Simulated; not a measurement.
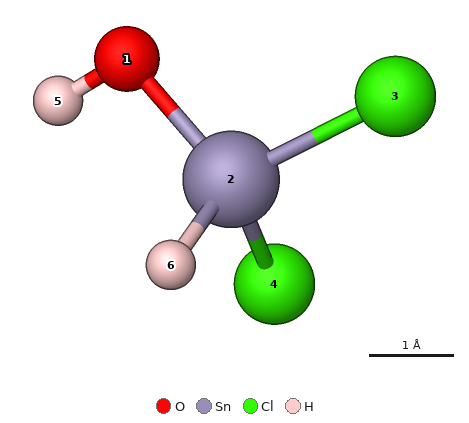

The starting structure (ball-and-stick view, seen at a tilt; atoms are numbered from 1 in the order of the input). Sticks mark near contacts. Bond lengths as drawn: Cl–Sn 2.28 to 2.33 Å, H–O 1.05 Å, H–Sn 1.76 Å and O–Sn 1.95 Å.

**Run report: SnH₂Cl₂O, geometry relaxation**

SnH₂Cl₂O, SMILES [OH][SnH]([Cl])[Cl], computed with RKS B3LYP-D4/def2-SVP.

It belongs to a series of runs on one base structure; here: end point A relaxed. Figures and captions count atoms from 1; the log counts them from 0 in places.

Input file
```yaml
crystal:
  periodic: [false, false, false]
  atoms:
    - { symbol: O, position_ang: [0.362, 0.9445, -1.2602] }
    - { symbol: Sn, position_ang: [0.0952, -0.2192, 0.2841] }
    - { symbol: Cl, position_ang: [1.7878, -1.8216, 0.2626] }
    - { symbol: Cl, position_ang: [-1.9139, -1.289, 0.1515] }
    - { symbol: H, position_ang: [-0.4684, 1.5856, -1.245] }
    - { symbol: H, position_ang: [0.1795, 0.7357, 1.7609] }
basis:
  gaussian: { orbitals: def2-SVP }
hamiltonian:
  xc: b3lyp
  dispersion: d4
relax:
  f_tol: 0.015
  max_steps: 40
```

Hardware: 1 thread of Intel Xeon @ 2.70GHz, 189 GiB of memory available, shared host.

Launched with:
```bash
dft run input.yaml --threads 1 --pin off --max-ram 2048MiB --backend cpu --events-out ev --progress --plain --runs-dir out
```

The program's output
```
The last accepted step is kept in [file] (removed where the run ends without a failure and the disk answers)
Engine: dft, x86_64-unknown-linux-gnu
Functional definition: B3LYP
  parameter a0 = 0.2
  parameter ax = 0.72
  parameter ac = 0.81
  exchange = (1 - a0 - ax)*slater_x + ax*b88_x + a0*exact_x
  correlation = (1 - ac)*vwn_rpa_c + ac*lyp_c
955 factors; integrals over basis functions are off by at most 3.3e-4 eV
mean field evaluation 1: about -32946.0018 eV, gradient 5.4e1 eV
mean field evaluation 2: about -32913.8479 eV, gradient 1.3e2 eV
mean field evaluation 4: about -32951.4673 eV, gradient 7.8e0 eV
mean field evaluation 8: about -32951.6214 eV, gradient 7.5e-2 eV
mean field -32951.62136740 eV, -1210.9497498409 hartree, gradient 3.3e-5 eV, S^2 0.000000; 0 other end points of the search recorded, 0 dependent functions left out
the calculation of the forces begins
reference -32951.62161100 eV, -1210.9497587930 hartree; 33, 33 occupied and 53, 53 virtual orbitals, 955 factors
relax step   1: F+E_penalty+E_count = -32951.89131892 eV  Δ(F+E_penalty+E_count) = +0.000e0 eV  max|allowed force component| = 2.461e0 eV/Å  Δτ_max = 0.0000 Å  (25 SCF iters, accepted)
these checks for a lower state are left out or cut short: starts, cluster_reference, orbital_swaps, neighbouring_geometries, increment
955 factors; integrals over basis functions are off by at most 3.2e-4 eV
mean field evaluation 16: about -32951.6964 eV, gradient 1.1e1 eV
mean field -32951.83662257 eV, -1210.9576603224 hartree, gradient 2.3e-5 eV, S^2 0.000000; 0 other end points of the search recorded, 0 dependent functions left out
[... from here on the field's lines of each further geometry are left out, up to the last ...]
relax step   2: F+E_penalty+E_count = -32952.10373672 eV  Δ(F+E_penalty+E_count) = -2.124e-1 eV  max|allowed force component| = 1.137e0 eV/Å  Δτ_max = 0.1429 Å  (27 SCF iters, accepted)
relax step   3: F+E_penalty+E_count = -32952.13718146 eV  Δ(F+E_penalty+E_count) = -3.344e-2 eV  max|allowed force component| = 7.291e-1 eV/Å  Δτ_max = 0.0839 Å  (28 SCF iters, accepted)
relax step   4: F+E_penalty+E_count = -32952.14219758 eV  Δ(F+E_penalty+E_count) = -5.016e-3 eV  max|allowed force component| = 2.467e-1 eV/Å  Δτ_max = 0.1206 Å  (27 SCF iters, accepted)
relax step   5: F+E_penalty+E_count = -32952.16501688 eV  Δ(F+E_penalty+E_count) = -2.282e-2 eV  max|allowed force component| = 3.805e-1 eV/Å  Δτ_max = 0.1431 Å  (29 SCF iters, accepted)
relax step   6: F+E_penalty+E_count = -32951.97934862 eV  Δ(F+E_penalty+E_count) = +1.857e-1 eV  max|allowed force component| = 2.799e0 eV/Å  Δτ_max = 0.1914 Å  (36 SCF iters, rejected (line search))
relax step   7: F+E_penalty+E_count = -32952.18284495 eV  Δ(F+E_penalty+E_count) = -1.783e-2 eV  max|allowed force component| = 2.663e-1 eV/Å  Δτ_max = 0.0956 Å  (29 SCF iters, accepted)
relax step   8: F+E_penalty+E_count = -32952.19766978 eV  Δ(F+E_penalty+E_count) = -1.482e-2 eV  max|allowed force component| = 1.970e-1 eV/Å  Δτ_max = 0.1000 Å  (30 SCF iters, accepted)
relax step   9: F+E_penalty+E_count = -32952.20090848 eV  Δ(F+E_penalty+E_count) = -3.239e-3 eV  max|allowed force component| = 9.533e-2 eV/Å  Δτ_max = 0.0246 Å  (27 SCF iters, accepted)
relax step  10: F+E_penalty+E_count = -32952.21869593 eV  Δ(F+E_penalty+E_count) = -1.779e-2 eV  max|allowed force component| = 9.481e-2 eV/Å  Δτ_max = 0.2000 Å  (32 SCF iters, accepted)
relax step  11: F+E_penalty+E_count = -32952.20988730 eV  Δ(F+E_penalty+E_count) = +8.809e-3 eV  max|allowed force component| = 6.550e-1 eV/Å  Δτ_max = 0.1080 Å  (28 SCF iters, rejected (line search))
relax step  12: F+E_penalty+E_count = -32952.22213008 eV  Δ(F+E_penalty+E_count) = -3.434e-3 eV  max|allowed force component| = 5.525e-2 eV/Å  Δτ_max = 0.0540 Å  (27 SCF iters, accepted)
relax step  13: F+E_penalty+E_count = -32952.22487918 eV  Δ(F+E_penalty+E_count) = -2.749e-3 eV  max|allowed force component| = 8.795e-3 eV/Å  Δτ_max = 0.0901 Å  (28 SCF iters, accepted)
relax step  14: F+E_penalty+E_count = -32952.21920551 eV  Δ(F+E_penalty+E_count) = +5.674e-3 eV  max|allowed force component| = 6.969e-1 eV/Å  Δτ_max = 0.0960 Å  (29 SCF iters, rejected (line search))
relax step  15: F+E_penalty+E_count = -32952.22496726 eV  Δ(F+E_penalty+E_count) = -8.808e-5 eV  max|allowed force component| = 1.320e-1 eV/Å  Δτ_max = 0.0231 Å  (28 SCF iters, accepted)
the calculation of the forces begins
reference -32951.95762864 eV, -1210.9621072134 hartree; 33, 33 occupied and 53, 53 virtual orbitals, 955 factors
relax step  16: F+E_penalty+E_count = -32952.22528440 eV  Δ(F+E_penalty+E_count) = -3.171e-4 eV  max|allowed force component| = 5.238e-3 eV/Å  Δτ_max = 0.0230 Å  (28 SCF iters, accepted)
955 factors; integrals over basis functions are off by at most 4.6e-4 eV
mean field evaluation 128: about -32951.7127 eV, gradient 9.7e0 eV
```

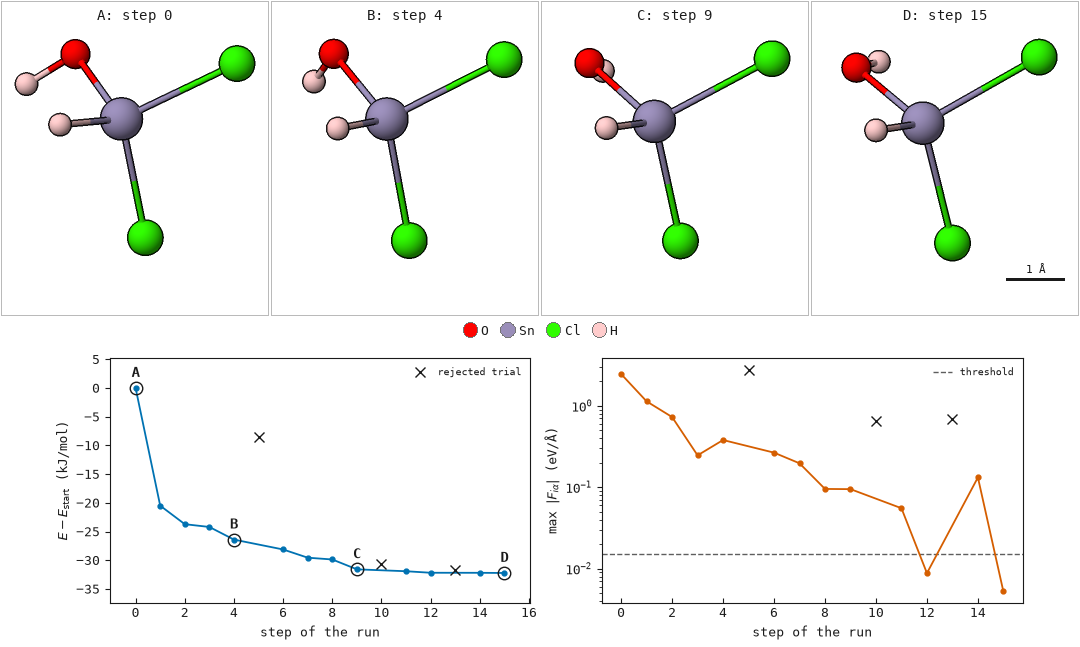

Frames of the relaxation (ball-and-stick view, seen at a tilt) above the curves, on which the letters mark them (the first geometry is step 0 here and step 1 in the log).

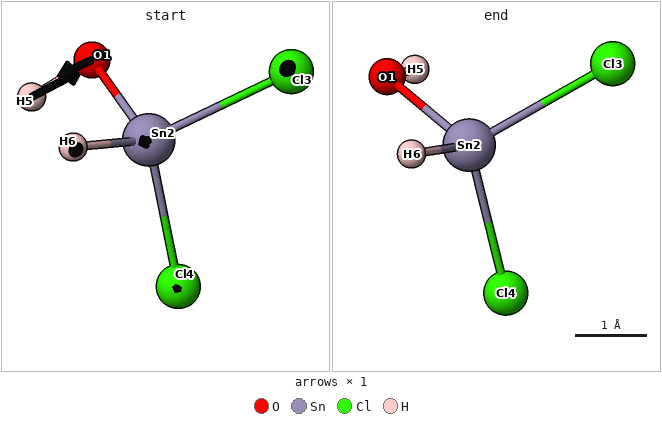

Before (left) and after (right) the relaxation, at one scale (ball-and-stick view, seen at a tilt). The black arrows give the displacements, at true length. The energy falls by 32.2 kJ/mol in 15 geometry steps. The largest force component goes from 2.5 to 0.0052 eV/Å. The line search rejected the trial steps at points 5, 10, 13 (counted from 0) and went back. The largest move after the best rigid fit is that of H5, 0.91 Å. By element the largest moves are H 0.91 Å, O 0.61 Å, Cl 0.34 Å, Sn 0.21 Å. Among the contacts that change: O1–H5 1.049 → 0.969 Å, Sn2–Cl4 2.280 → 2.355 Å, Sn2–H6 1.761 → 1.702 Å, Sn2–Cl3 2.331 → 2.355 Å. Among the angles that change: Sn2–O1–H5 104.2° → 113.1°, Cl3–Sn2–Cl4 108.5° → 106.3°, Cl3–Sn2–H6 110.2° → 112.4°. (Atoms are counted from 1 in the order of the input.)

```
mean field -32951.95738851 eV, -1210.9620983887 hartree, gradient 1.3e-5 eV, S^2 0.000000; 1 other end points of the search recorded, 0 dependent functions left out
the calculation of the forces begins
reference -32951.95762864 eV, -1210.9621072134 hartree; 33, 33 occupied and 53, 53 virtual orbitals, 955 factors
Total energy: -32952.22552454 eV, -1210.9719522060 hartree
Atom 0 at     0.094000     1.343302    -0.887455 Å, force    -0.000339     0.001775    -0.000134 eV/Å
Atom 1 at     0.037536    -0.105658     0.452217 Å, force    -0.000585     0.004847    -0.005078 eV/Å
Atom 2 at     1.709443    -1.681722    -0.063071 Å, force     0.000924    -0.001518    -0.000180 eV/Å
Atom 3 at    -2.018526    -1.236656     0.255516 Å, force    -0.000629    -0.001116     0.001572 eV/Å
Atom 4 at    -0.034045     1.027485    -1.794439 Å, force     0.001398    -0.002847     0.005238 eV/Å
Atom 5 at     0.253791     0.589250     1.991132 Å, force    -0.000769    -0.001141    -0.001418 eV/Å
Dipole moment:     0.022873     0.169725     0.072668 e Å
```

Trajectory as extended XYZ (Å, eV, eV/Å), 16 frames, from step=1 to step=16
```
6
Properties=species:S:1:pos:R:3:forces:R:3 step=1 energy=-32951.89132
O     0.3620    0.9445   -1.2602   -2.4606   2.2053  -0.5098
Sn    0.0952   -0.2192    0.2841    1.0141   0.5583   1.4673
Cl    1.7878   -1.8216    0.2626    0.1538  -0.1245  -0.0823
Cl   -1.9139   -1.2890    0.1515   -1.1103  -0.5763  -0.1304
H    -0.4684    1.5856   -1.2450    2.4489  -1.6857  -0.3206
H     0.1795    0.7357    1.7609   -0.0459  -0.3770  -0.4243
6
Properties=species:S:1:pos:R:3:forces:R:3 step=2 energy=-32952.10374
O     0.3460    0.9569   -1.2648   -1.1365   0.7972   0.0725
Sn    0.1060   -0.1714    0.3586   -0.0681  -0.2865  -0.5031
Cl    1.8188   -1.7760    0.2324   -0.0864   0.0980  -0.0366
Cl   -1.9778   -1.2835    0.1757    0.1438   0.0939   0.0046
H    -0.4326    1.5767   -1.3830    1.1267  -0.9309   0.1344
H     0.1818    0.6334    1.8350    0.0205   0.2282   0.3283
6
Properties=species:S:1:pos:R:3:forces:R:3 step=3 energy=-32952.13718
O     0.3724    0.9919   -1.2189   -0.7291   0.3583  -0.0081
Sn    0.1036   -0.1706    0.3688    0.0122  -0.0577  -0.1577
Cl    1.8106   -1.7681    0.1940   -0.0251   0.0205  -0.0006
Cl   -1.9805   -1.2645    0.1670    0.0664   0.0596  -0.0104
H    -0.4469    1.5028   -1.4200    0.6663  -0.4219   0.0986
H     0.1829    0.6445    1.8630    0.0092   0.0411   0.0781
6
Properties=species:S:1:pos:R:3:forces:R:3 step=4 energy=-32952.14220
O     0.3381    1.0196   -1.1652    0.2329   0.0431   0.0765
Sn    0.1052   -0.1614    0.4058   -0.1376   0.0774  -0.2467
Cl    1.8112   -1.7513    0.1800    0.0016  -0.0092  -0.0025
Cl   -1.9832   -1.2271    0.1336    0.0330   0.0158   0.0585
H    -0.4518    1.4463   -1.5265   -0.1132  -0.1423   0.1293
H     0.2227    0.6099    1.9262   -0.0168   0.0152  -0.0151
6
Properties=species:S:1:pos:R:3:forces:R:3 step=5 energy=-32952.16502
O     0.3598    1.1392   -1.0897    0.3327  -0.0160   0.1962
Sn    0.1028   -0.1470    0.3841   -0.0109  -0.0782   0.1241
Cl    1.8019   -1.7485    0.1574   -0.0033  -0.0356  -0.0460
Cl   -1.9942   -1.2077    0.1638    0.0507   0.0471  -0.0691
H    -0.4444    1.3207   -1.5817   -0.3805   0.0256  -0.2584
H     0.2163    0.5793    1.9199    0.0114   0.0571   0.0533
6
Properties=species:S:1:pos:R:3:forces:R:3 step=6 energy=-32951.97935 accepted=F
O     0.3519    1.2844   -0.9802   -2.7994  -0.5097  -2.4211
Sn    0.1043   -0.1302    0.3801    0.1034  -0.0616   0.4331
Cl    1.7919   -1.7463    0.1315   -0.0175  -0.0608  -0.1123
Cl   -2.0036   -1.1730    0.1747    0.0722   0.0524  -0.1530
H    -0.4344    1.1623   -1.6888    2.6249   0.5074   2.1443
H     0.2321    0.5388    1.9365    0.0163   0.0724   0.1090
6
Properties=species:S:1:pos:R:3:forces:R:3 step=7 energy=-32952.18285
O     0.3256    1.1843   -1.0399   -0.2371   0.1011  -0.1542
Sn    0.1175   -0.1352    0.4172   -0.0758   0.0212  -0.0560
Cl    1.7859   -1.7612    0.1310    0.0159  -0.0145  -0.0107
Cl   -1.9758   -1.1795    0.1205    0.0065   0.0150  -0.0020
H    -0.4483    1.2391   -1.6315    0.2663  -0.1273   0.2191
H     0.2374    0.5885    1.9567    0.0242   0.0044   0.0038
6
Properties=species:S:1:pos:R:3:forces:R:3 step=8 energy=-32952.19767
O     0.2885    1.2398   -0.9941   -0.1925   0.0203  -0.1070
Sn    0.1087   -0.1242    0.4261   -0.0192   0.0199  -0.0114
Cl    1.7751   -1.7510    0.1041   -0.0062  -0.0055  -0.0166
Cl   -1.9822   -1.1699    0.1199    0.0137   0.0127   0.0005
H    -0.4028    1.1617   -1.6756    0.1970  -0.0467   0.1566
H     0.2549    0.5795    1.9735    0.0073  -0.0007  -0.0221
6
Properties=species:S:1:pos:R:3:forces:R:3 step=9 energy=-32952.20091
O     0.2804    1.2530   -0.9834   -0.0953   0.0240   0.0017
Sn    0.1048   -0.1185    0.4299   -0.0130   0.0068  -0.0303
Cl    1.7598   -1.7523    0.0918    0.0217  -0.0097  -0.0119
Cl   -1.9756   -1.1824    0.1256   -0.0117   0.0226   0.0004
H    -0.3830    1.1502   -1.6845    0.0887  -0.0489   0.0434
H     0.2557    0.5861    1.9745    0.0096   0.0052  -0.0034
6
Properties=species:S:1:pos:R:3:forces:R:3 step=10 energy=-32952.21870
O     0.1820    1.3182   -0.9053   -0.0682  -0.0081  -0.0948
Sn    0.0695   -0.1216    0.4403    0.0223   0.0520   0.0566
Cl    1.7419   -1.7241    0.0195   -0.0185  -0.0042  -0.0167
Cl   -2.0044   -1.2079    0.1833    0.0085  -0.0036  -0.0011
H    -0.2126    1.0760   -1.7582    0.0640  -0.0011   0.0638
H     0.2658    0.5954    1.9744   -0.0081  -0.0350  -0.0079
6
Properties=species:S:1:pos:R:3:forces:R:3 step=11 energy=-32952.20989 accepted=F
O     0.1209    1.3216   -0.9059    0.1576   0.1764   0.5023
Sn    0.0714   -0.0930    0.4758   -0.1763  -0.2497  -0.6550
Cl    1.7261   -1.6969   -0.0401   -0.0517   0.0814   0.0642
Cl   -2.0015   -1.1960    0.2084    0.0785   0.0188   0.0617
H    -0.1217    1.0260   -1.7883   -0.0887  -0.2009  -0.2820
H     0.2472    0.5742    2.0040    0.0806   0.1740   0.3088
6
Properties=species:S:1:pos:R:3:forces:R:3 step=12 energy=-32952.22213
O     0.1566    1.3282   -0.8991   -0.0388  -0.0084  -0.0485
Sn    0.0631   -0.1121    0.4483   -0.0050  -0.0026  -0.0312
Cl    1.7297   -1.7133   -0.0062   -0.0148   0.0113  -0.0021
Cl   -2.0045   -1.2146    0.1994    0.0142   0.0070   0.0089
H    -0.1648    1.0554   -1.7727    0.0424  -0.0021   0.0552
H     0.2621    0.5924    1.9843    0.0020  -0.0053   0.0177
6
Properties=species:S:1:pos:R:3:forces:R:3 step=13 energy=-32952.22488
O     0.1141    1.3413   -0.8906   -0.0053  -0.0054   0.0038
Sn    0.0467   -0.1065    0.4503   -0.0019   0.0043  -0.0045
Cl    1.7159   -1.6922   -0.0426    0.0008   0.0003  -0.0057
Cl   -2.0128   -1.2280    0.2360   -0.0030  -0.0018   0.0017
H    -0.0789    1.0337   -1.7889    0.0088  -0.0011  -0.0011
H     0.2572    0.5877    1.9897    0.0006   0.0036   0.0059
6
Properties=species:S:1:pos:R:3:forces:R:3 step=14 energy=-32952.21921 accepted=F
O     0.0678    1.3514   -0.8811   -0.0248  -0.2633  -0.6969
Sn    0.0295   -0.1033    0.4536   -0.0087  -0.0051   0.0045
Cl    1.7042   -1.6702   -0.0826   -0.0030   0.0038  -0.0022
Cl   -2.0243   -1.2411    0.2747    0.0014  -0.0058  -0.0010
H     0.0137    1.0134   -1.8038    0.0325   0.2652   0.6775
H     0.2514    0.5858    1.9930    0.0026   0.0052   0.0182
6
Properties=species:S:1:pos:R:3:forces:R:3 step=15 energy=-32952.22497
O     0.1052    1.3423   -0.8900    0.0166   0.0368   0.1301
Sn    0.0419   -0.1055    0.4508    0.0010   0.0069   0.0075
Cl    1.7129   -1.6856   -0.0541    0.0015  -0.0029  -0.0027
Cl   -2.0160   -1.2318    0.2459   -0.0019  -0.0013   0.0002
H    -0.0565    1.0285   -1.7894   -0.0172  -0.0394  -0.1320
H     0.2547    0.5881    1.9908   -0.0001   0.0000  -0.0030
6
Properties=species:S:1:pos:R:3:forces:R:3 step=16 energy=-32952.22528
O     0.0940    1.3433   -0.8875   -0.0003   0.0018  -0.0001
Sn    0.0375   -0.1057    0.4522   -0.0006   0.0048  -0.0051
Cl    1.7094   -1.6817   -0.0631    0.0009  -0.0015  -0.0002
Cl   -2.0185   -1.2367    0.2555   -0.0006  -0.0011   0.0016
H    -0.0340    1.0275   -1.7944    0.0014  -0.0028   0.0052
H     0.2538    0.5893    1.9911   -0.0008  -0.0011  -0.0014
```

Results in brief

| quantity | value |
| --- | --- |
| outcome | converged |
| total energy | −32952.2255 eV |
| mean-field energy | −32951.9576 eV |
| largest force (length of the vector) at the end | 0.007 eV/Å |
| wall time | 89 s |
| peak memory | 0.2 GiB |
